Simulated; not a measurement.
# Bands, cutoff and cost in G0W0 for MoSO (2H monolayer (Janus)), part 2 of 2

Wanted: a G0W0 gap for MoSO (2H monolayer (Janus)) that is converged in bands and cutoff, or an estimate of the limit.

G0W0 on PBE, plane waves, PAW; PAW set soft_1. Known limits of the many-body steps: not at the basis limit; coarse mesh for a sheet; no spin-orbit coupling.

So far. Step 5 (799 empty bands, screening to 135 eV): Against the run with 6×6×1 mesh, 435 empty bands, screening to 90 eV, PAW set soft_1 files, the gap moves by +0.020 eV.

## (6) Changing the k mesh: 3×3×1 mesh, 202 empty bands, screening to 54 eV, PAW set soft_1 files

Only the mesh changes. It samples the long-range screening, which converges on its own terms. Bands and cutoff differ from the step before, so it is read against an earlier run that matches them.

input.yaml

```yaml
crystal:
  lattice:
    - [3.0000149636, 0.0, 0.0]
    - [-1.5000074818, 2.5980891702, 0.0]
    - [0.0, 0.0, 28.8]
  atoms:
    - { symbol: Mo, position: [0.3333333333, 0.6666666667, 0.5083329186] }
    - { symbol: O, position: [0.6666666667, 0.3333333333, 0.5482210235] }
    - { symbol: S, position: [0.6666666667, 0.3333333333, 0.4517789765] }
  periodic: [true, true, false]
kpoints:
  mp_grid: { grid: [3, 3, 1] }
hamiltonian:
  xc: pbe
  pseudopotentials: { kind: paw, paw: { folder: soft_1 } }
scf:
  occupations: { method: fixed }
gw:
  n_empty_bands: 202
  ecut_chi: 54.0
  qp_bands: [v2, c2]
  qp_kpoints: band_edges
  screening: { model: contour_deformation }
```

Launch:

```
$ dft run input.yaml --threads 4 --pin off --max-ram 17510MiB --backend cpu --events-out ev --progress --plain --runs-dir out
```

Numbers of over 12 decimals in the logs are rounded to 6 here.

Log:

```text
[...]
Crystal: 3 atoms, lattice volume = 224.476 Å³
Basis set: ecut = 420 eV, 4249 PW (Γ)
Bands: 17, of which v1, the nominal top of the filled ones, is band 13 counted from 1 (12 counted from 0)
Symmetry: 6 space group operations
[...]
k-points: 3 of 9 (time reversal used)
[...]
1    14     -4.0671   -14.6377    -4.0986   -19.5718  0.7031    -3.1970    -3.2316  root
     1    15     -3.8387   -16.1266    -4.3273   -21.4439  0.6981    -2.7992    -2.8487  root
     2    12     -8.8547   -22.7722     3.9676   -18.8350  0.6679    -8.8243    -8.8242  root
     2    13     -6.8066   -20.6272     1.4455   -19.4363  0.7068    -6.5539    -6.5521  root
     2    14     -4.7046   -16.0160    -4.1583   -21.1025  0.6974    -3.7284    -3.7764  root
     2    15     -3.0485   -14.1008    -4.4501   -19.4343  0.6951    -2.1319    -2.1651  root
[key lines of the parts left out:]
SCF converged after 12 iterations
Free energy (F): -6426.997720 eV
Fermi energy:    -5.803767 eV
```

The job ended after 9.9 s (4 threads of Arm Neoverse V2, shared host; peak memory 1.1 GiB; 33 s of CPU time).

Numbers from this step:

```yaml
bands_summed: 215
plane_waves_in_the_screening_matrix: 197
g0w0_gap_on_the_mesh: 1.780 eV
k_of_the_valence_top: 0, 0, 0
k_of_the_conduction_bottom: 0.3333, 0.3333, 0
starting_gap_on_the_mesh: 1.099 eV
least_direct_g0w0_gap_on_the_computed_points: 2.776 eV
```

Against the run with 6×6×1 mesh, 202 empty bands, screening to 54 eV, PAW set soft_1 files, the gap moves by −0.13 eV.

## (7) Changing the k mesh: 9×9×1 mesh, 202 empty bands, screening to 54 eV, PAW set soft_1 files

input.yaml, as its differences from that of step 6:

```diff
@@ -11,3 +11,3 @@
 kpoints:
-  mp_grid: { grid: [3, 3, 1] }
+  mp_grid: { grid: [9, 9, 1] }
 hamiltonian:
```

Log:

```text
[...]
Crystal: 3 atoms, lattice volume = 224.476 Å³
Basis set: ecut = 420 eV, 4249 PW (Γ)
Bands: 17, of which v1, the nominal top of the filled ones, is band 13 counted from 1 (12 counted from 0)
Symmetry: 6 space group operations
[...]
k-points: 12 of 81 (time reversal used)
[...]
1    15     -3.7084   -16.6094    -3.6997   -21.3831  0.7099    -2.5908    -2.6344  root
[...]
11    12     -8.8161   -22.7661     3.8771   -18.8013  0.6778    -8.9040    -8.9037  root
    11    13     -6.8374   -20.1950     0.9385   -19.4652  0.7233    -6.6296    -6.6287  root
    11    14     -4.7098   -16.5980    -3.4976   -21.1177  0.7199    -3.6543    -3.6878  root
    11    15     -3.0239   -14.0593    -4.3551   -19.4438  0.7101    -1.9520    -1.9945  root
[key lines of the parts left out:]
SCF converged after 12 iterations
Free energy (F): -6426.992772 eV
Fermi energy:    -5.797384 eV
```

Wall time 100 s (4 threads); peak memory 1.4 GiB; 6.4 min of CPU time.

Numbers from this step:

| Item | Value |
| --- | --- |
| bands summed | 215 |
| plane waves in the screening matrix | 197 |
| G0W0 gap on the mesh | 1.916 eV |
| k of the valence top | 0, 0, 0 |
| k of the conduction bottom | 0.3333, 0.3333, 0 |
| starting gap on the mesh | 1.088 eV |
| least direct G0W0 gap on the computed points | 2.941 eV |

Against the run with 3×3×1 mesh, 202 empty bands, screening to 54 eV, PAW set soft_1 files, the gap moves by +0.14 eV.

## (8) Convergence and cost

Times are wall times on 4 threads of Arm Neoverse V2, shared host, good to a factor of about two.

| mesh | files | frequency | bands summed | cutoff (eV) | start (eV) | G0W0 (eV) | time | host memory (GiB) |
| --- | --- | --- | --- | --- | --- | --- | --- | --- |
| 6×6×1 | PAW set soft_1 | contour deformation | 84 | 27 | 1.088 | 2.120 | 11 s | 0.65 |
| 6×6×1 | PAW set soft_1 | contour deformation | 215 | 54 | 1.088 | 1.913 | 34 s | 1.4 |
| 6×6×1 | PAW set soft_1 | contour deformation | 448 | 90 | 1.088 | 1.880 | 2.7 min | 3.4 |
| 6×6×1 | PAW set soft_1 | contour deformation | 812 | 135 | 1.088 | 1.900 | 10 min | 7.7 |
| 3×3×1 | PAW set soft_1 | contour deformation | 215 | 54 | 1.099 | 1.780 | 9.9 s | 1.1 |
| 9×9×1 | PAW set soft_1 | contour deformation | 215 | 54 | 1.088 | 1.916 | 100 s | 1.4 |

How the two edges are built up, in eV (the quasiparticle level is the starting level plus Σx plus Σc less Vxc):

| run | edge | start | Σx | Σc | Vxc | Z | QP |
| --- | --- | --- | --- | --- | --- | --- | --- |
| 84 bands | valence top | -5.80 | -21.34 | 1.75 | -20.00 | 0.73 | -5.39 |
| 84 bands | conduction bottom | -4.71 | -16.54 | -3.14 | -21.12 | 0.73 | -3.27 |
| 215 bands | valence top | -5.80 | -21.34 | 1.53 | -20.00 | 0.71 | -5.60 |
| 215 bands | conduction bottom | -4.71 | -16.54 | -3.56 | -21.12 | 0.72 | -3.69 |
| 448 bands | valence top | -5.80 | -21.34 | 1.33 | -20.00 | 0.71 | -5.80 |
| 448 bands | conduction bottom | -4.71 | -16.54 | -3.79 | -21.12 | 0.71 | -3.92 |
| 812 bands | valence top | -5.80 | -21.34 | 1.17 | -20.00 | 0.71 | -5.97 |
| 812 bands | conduction bottom | -4.71 | -16.54 | -3.94 | -21.12 | 0.71 | -4.07 |

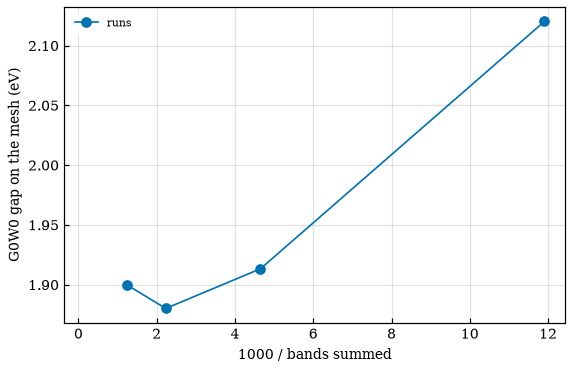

The gap against one over the number of bands.

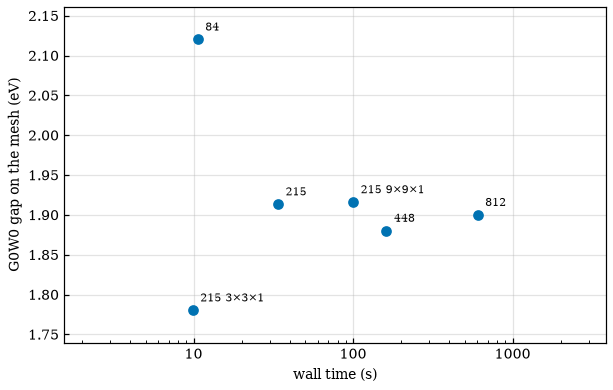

Result against wall time.

## (9) Outcome

| Item | Value |
| --- | --- |
| 84 bands, 27 eV | 2.120 eV |
| 215 bands, 54 eV | 1.913 eV |
| 448 bands, 90 eV | 1.880 eV |
| 812 bands, 135 eV | 1.900 eV |
| mesh and start | 6×6×1, PBE |

What this shows: From 84 to 812 bands the gap moves by −0.22 eV while the time grows 57-fold. Σc changes by −0.58 eV at the valence top and −0.80 eV at the conduction bottom, so the levels themselves move more than the gap between them. The gap turns back along the series, so no limit is drawn from it. On the 3×3×1 mesh in place of 6×6×1 the gap differs by −0.13 eV, of which +0.01 eV is already in the start. On the 9×9×1 mesh in place of 6×6×1 the gap differs by +0.003 eV, of which −0.0004 eV is already in the start. The mesh in the plane is coarse for a sheet; gap and any exciton binding can still move on denser ones. The many-body steps are scalar-relativistic: spin-orbit coupling is not in them.

[Paths, hosts, dates, memory and timing lines, banners, echoed tables and standing remarks are left out of the program output.]

[Logs are printed without paths, hosts, clocks, repeated set-up lines and the standing remarks that a program may print on its own settings, such as how far it seeks lower states.]

[Runs of the session that timed out or met a known fault of the program may be left out.]

[Cells called generated may have been cut or substituted from an entry of the Crystallography Open Database or the Materials Project.]

[Hosts, paths, dates, database ids (printed as entryN), source tags and the programs' standing remarks are cut or masked in the printed files.]
